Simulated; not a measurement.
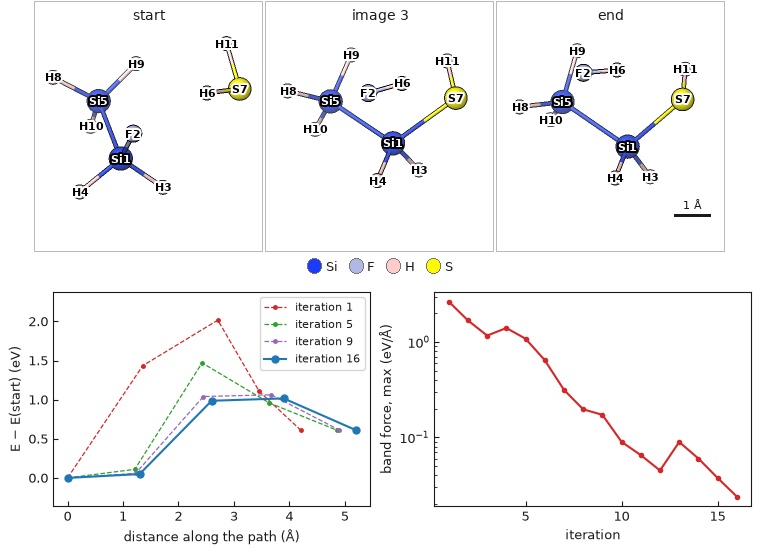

A search for the minimum-energy path of Si₂H₇SF, made up at the start of Si$_{2}$H$_{5}$F and H2S by the nudged elastic band. Images are numbered from 0 (start) to 4 (end). The plot follows the band through its iterations. A ball-and-stick model, seen from a free direction.

These are results of an electronic-structure code, RKS r2SCANh-D4/6-31G*, not measurements. Run with 3 movable images; no climbing image; force threshold 0.03 eV/Å; iteration limit 60; starting path through a guess of the saddle point.

Did the band converge, and can the barrier be trusted?

Answer. The run is converged, with reservations. The band converged in 16 iterations. The largest component of the band force went from 2.7 to 0.024 eV/Å. No image climbed, so unless symmetry puts the highest image on the saddle point, the true maximum along this path can be higher. So few images resolve the path coarsely. The first iteration put the highest image at 2.02 eV. The energy climbs by 1.02 eV to image 3 and then falls by 0.40 eV, so the end point sits at +0.61 eV.

Limits of the set-up: the start holds two separate molecules, 2.4 Å apart at their closest, whose relative position is a soft coordinate.

The run took 3.4 min on 2 threads of Intel(R) Xeon(R) Platinum 8259CL CPU @ 2.50GHz (Skylake/Cascade Lake), on a shared host, peak memory 0.23 GiB.
